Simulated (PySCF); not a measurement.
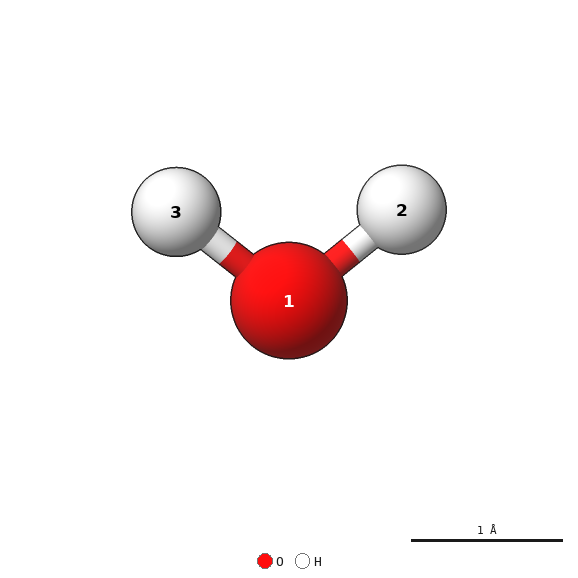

Atoms carry their numbers in the input. The geometry was computed by an optimisation with PBE0-D3(BJ)/def2-SVP. No frequency run is at hand to confirm it as a minimum.

### Describe the coordination of atom 1.

O1 has 2 neighbours (H2 at 0.96, H3 at 0.96 Å); the arrangement is bent.

The PBE0-D3(BJ)/def2-SVP geometry optimisation behind this (3 atoms in its input) took 1.4 s of wall time on one thread (processor not recorded).
